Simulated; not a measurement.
A series of calculations on C2H6Si and related structures

Part 1: Relaxation

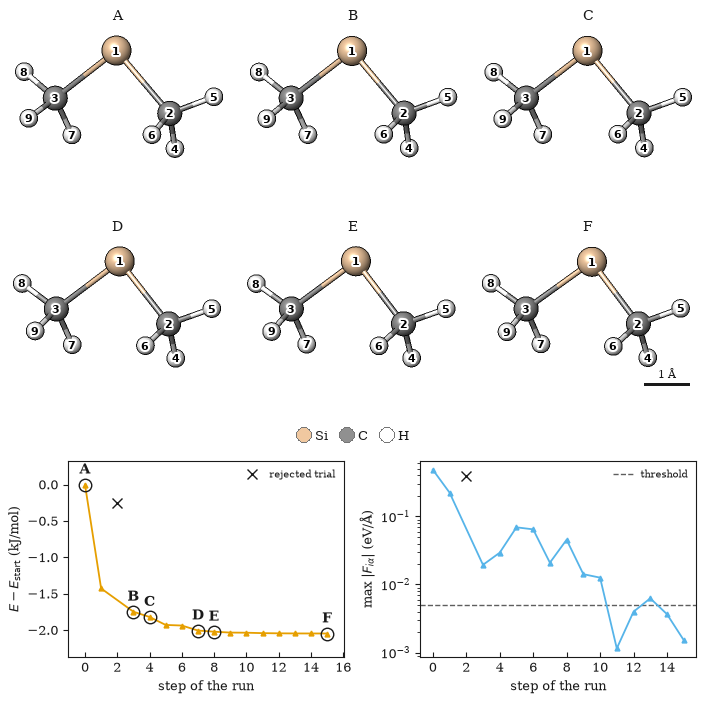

Frames of a relaxation of C2H6Si, marked on the history of the run. A ball-and-stick model, seen at a tilt.



Method: RKS PBE0-D4/def2-TZVP. Settings: force threshold 0.005 eV/Å; at most 200 steps.

> What happens along the run?

The largest move after the best rigid fit is that of Si1, 0.27 Å. By element the largest moves are Si 0.27 Å, H 0.22 Å, C 0.03 Å. Some distances before and after: Si1–C2 1.923 → 1.898 Å. Bond angles that change, for instance: Si1–C3–H7 114.4° → 110.0°, H8–C3–H9 106.1° → 108.5°. After 14 accepted moves (15 points after the start) the energy has fallen by 2.05 kJ/mol. Largest force component: 0.49 eV/Å at the start, 0.0015 eV/Å at the end. The line search rejected the trial step at point 2 of the run, counted from 0. Cost: 17 s on 4 threads of Arm Neoverse V2, with other jobs on the host. From step 0 to 3: H atoms move most (0.08 Å), energy −1.75 kJ/mol. From step 3 to 4: H atoms move most (0.02 Å), energy −0.07 kJ/mol. From step 4 to 7: Si1 moves most (0.11 Å), energy −0.19 kJ/mol. From step 7 to 8: Si1 moves most (0.06 Å), energy −0.02 kJ/mol. From step 8 to 15: Si1 moves most (0.05 Å), energy −0.02 kJ/mol.

```json
{"step": "0", "E − E(0), kJ/mol": "0.00", "largest force component, eV/Å": "0.4863", "note": ""}
{"step": "1", "E − E(0), kJ/mol": "-1.43", "largest force component, eV/Å": "0.2243", "note": ""}
{"step": "2", "E − E(0), kJ/mol": "-0.26", "largest force component, eV/Å": "0.3916", "note": "rejected"}
{"step": "3", "E − E(0), kJ/mol": "-1.75", "largest force component, eV/Å": "0.0194", "note": ""}
{"step": "4", "E − E(0), kJ/mol": "-1.82", "largest force component, eV/Å": "0.0293", "note": ""}
{"step": "5", "E − E(0), kJ/mol": "-1.93", "largest force component, eV/Å": "0.0692", "note": ""}
{"step": "6", "E − E(0), kJ/mol": "-1.94", "largest force component, eV/Å": "0.0646", "note": ""}
{"step": "7", "E − E(0), kJ/mol": "-2.01", "largest force component, eV/Å": "0.0209", "note": ""}
{"step": "8", "E − E(0), kJ/mol": "-2.02", "largest force component, eV/Å": "0.0454", "note": ""}
{"step": "9", "E − E(0), kJ/mol": "-2.03", "largest force component, eV/Å": "0.0142", "note": ""}
{"step": "10", "E − E(0), kJ/mol": "-2.04", "largest force component, eV/Å": "0.0126", "note": ""}
{"step": "11", "E − E(0), kJ/mol": "-2.04", "largest force component, eV/Å": "0.0011", "note": ""}
{"step": "12", "E − E(0), kJ/mol": "-2.04", "largest force component, eV/Å": "0.0040", "note": ""}
{"step": "13", "E − E(0), kJ/mol": "-2.05", "largest force component, eV/Å": "0.0063", "note": ""}
{"step": "14", "E − E(0), kJ/mol": "-2.05", "largest force component, eV/Å": "0.0037", "note": ""}
{"step": "15", "E − E(0), kJ/mol": "-2.05", "largest force component, eV/Å": "0.0015", "note": ""}
```

Part 2: Relaxation

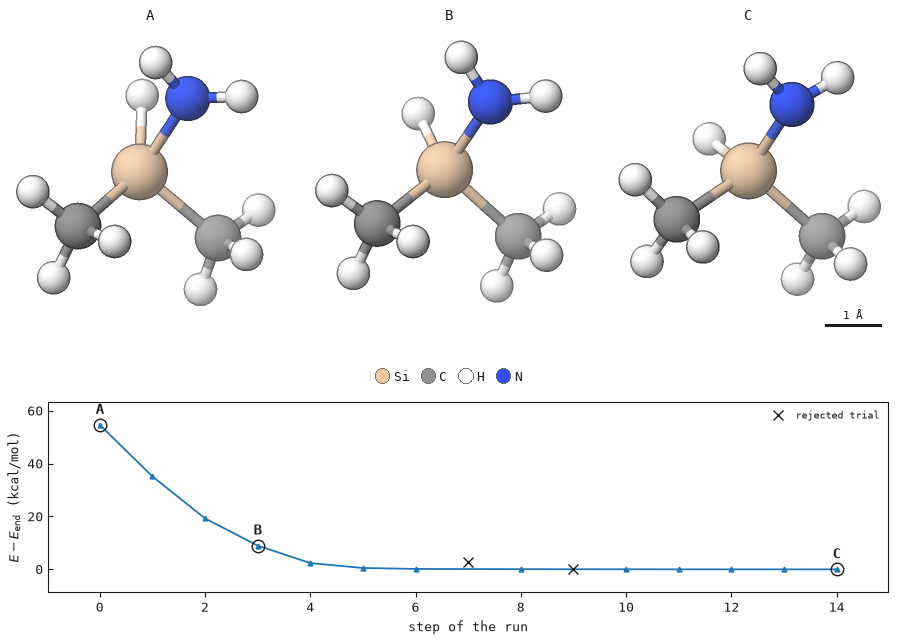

Frames of a relaxation of C$_{2}$H$_{9}$NSi (started from a transition state, displaced along its imaginary mode), marked on the history of the run. The picture is a ball-and-stick view, seen at a tilt.

All numbers below come from an electronic-structure code, RKS PBE0-D4/def2-TZVP. Set-up: force threshold 0.005 eV/Å; at most 200 steps.

Describe the path.

Answer. An H atom moves most after the best rigid fit: 1.01 Å. By element the largest moves are H 1.01 Å, N 0.35 Å, Si 0.26 Å, C 0.12 Å. Among the contacts that change: N–Si 1.782 → 1.728 Å, H–N 0.977 → 1.008 Å, C–Si 1.896 → 1.866 Å, H–N 1.034 → 1.008 Å. Bond angles that change, for instance: H–Si–N 62.5° → 113.8°, C–Si–H 139.3° → 107.5°, C–Si–H 114.9° → 107.5°. After 12 accepted moves (14 points after the start) the energy has fallen by 54.7 kcal/mol. The largest force component goes from 2.6 to 0.003 eV/Å. The line search rejected the trial steps at points 7, 9 of the run, counted from 0. Cost: 35 s on 4 threads of Arm Neoverse V2, on a shared host. From step 0 to 3: an H atom moves most (0.57 Å), energy −45.7 kcal/mol. From step 3 to 14: H atoms move most (0.48 Å), energy −8.99 kcal/mol.

Part 3: Reaction

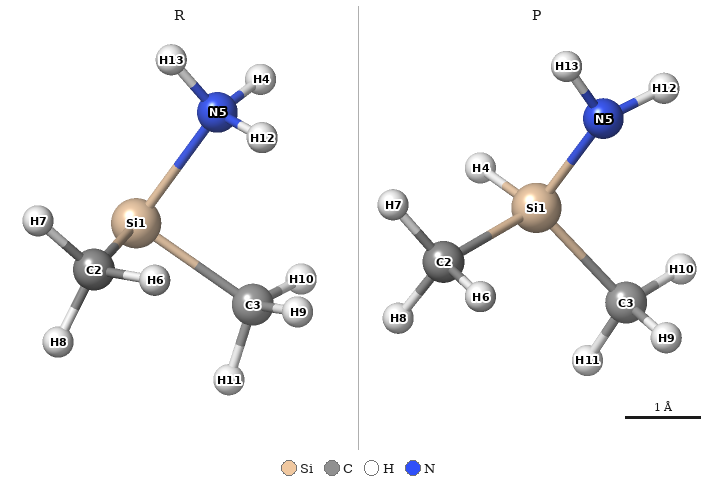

Reactant (R) and product (P) of one elementary step of C2H9NSi. Style: ball-and-stick. Shown at a tilt.

Stationary points at PBE0-D4/def2-TZVP, single-point energies with CCSD(T)/CBS, CAM-B3LYP-D4, SPW92 (LDA), B97M-V, wB97M-V, PBE0-D4 (def2-TZVPP where no basis is named). The energies are electronic, without zero-point or thermal terms, and both ends are the minima reached downhill from the saddle, with any fragments still in contact. CCSD(T)/CBS stands for a frozen-core estimate: MP2 correlation extrapolated from def2-TZVPP and def2-QZVPP, CCSD(T) minus MP2 from the smaller set.

R:
```xyz
13

Si   -0.8639    0.3048    0.6249
C     0.8591    1.1225    0.8671
C    -0.3010   -1.5322    0.5590
H    -1.4558   -0.0479   -1.8423
N    -0.7075    0.4714   -1.3950
H     1.6594    0.6831    0.2553
H     0.8368    2.2025    0.6889
H     1.1536    0.9930    1.9145
H     0.6164   -1.7047   -0.0209
H    -1.0846   -2.1949    0.1776
H    -0.0952   -1.8625    1.5832
H     0.1835    0.1208   -1.7439
H    -0.8005    1.4441   -1.6682
```

P:
```xyz
13

Si   -0.4353    0.1541   -0.0344
C     0.7749    1.2522    0.8670
C    -0.2133   -1.6502    0.3880
H    -1.8150    0.5529    0.3975
N    -0.1555    0.3383   -1.7295
H     1.8047    0.9650    0.6408
H     0.6452    2.3002    0.5834
H     0.6274    1.1845    1.9480
H     0.7998   -1.9840    0.1509
H    -0.9158   -2.2762   -0.1691
H    -0.3932   -1.8231    1.4522
H    -0.6226   -0.2798   -2.3744
H    -0.1010    1.2660   -2.1203
```

Question: What is the transition state like, and how high is the barrier?

Answer: From R over the saddle to P, a bond forms: Si1–H4 (2.56 → 1.64 → 1.50 Å). A bond breaks: H4–N5 (1.01 → 1.34 → 2.71 Å). Bonds that stay but change much: Si1–N5 (2.03 → 1.91 → 1.73 Å). The saddle has one imaginary mode, 1533i cm⁻¹. With CCSD(T)/CBS the barrier is 32.3 kcal/mol from R and 77.4 kcal/mol from P, and P lies 45.1 kcal/mol below R.

```tsv
level	barrier from R (kcal/mol)	barrier from P (kcal/mol)	P less R (kcal/mol)
CCSD(T)/CBS	32.3	77.4	−45.1
CAM-B3LYP-D4	31.8	78.3	−46.5
SPW92 (LDA)	22.8	63.5	−40.7
B97M-V	29.8	74.6	−44.8
wB97M-V	33.0	76.9	−43.8
PBE0-D4	29.8	73.4	−43.6
```

Against CCSD(T)/CBS, CAM-B3LYP-D4 comes closest on the barrier from R (−0.5 kcal/mol) and SPW92 (LDA) misses most (−9.5 kcal/mol).

Saddle geometry:

```xyz
13

Si   -0.6367    0.2440    0.3148
C     0.8467    1.2055    0.9706
C    -0.2159   -1.5842    0.4812
H    -1.7284    0.5129   -0.8797
N    -0.5940    0.3914   -1.5841
H     1.7664    0.8454    0.4953
H     0.7522    2.2773    0.7845
H     0.9439    1.0668    2.0517
H     0.7729   -1.7981    0.0576
H    -0.9557   -2.2111   -0.0224
H    -0.2010   -1.8820    1.5331
H    -0.3162   -0.3661   -2.2010
H    -0.4338    1.2981   -2.0013
```

The saddle point in the same view, with dashed sticks for the bonds that form or break:

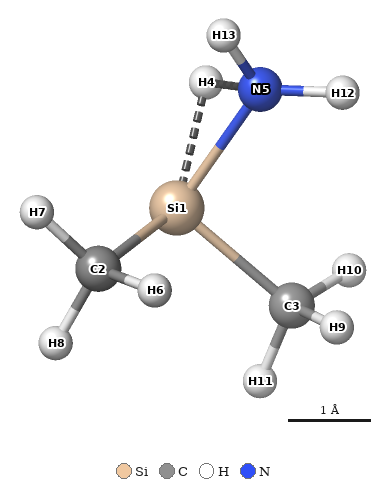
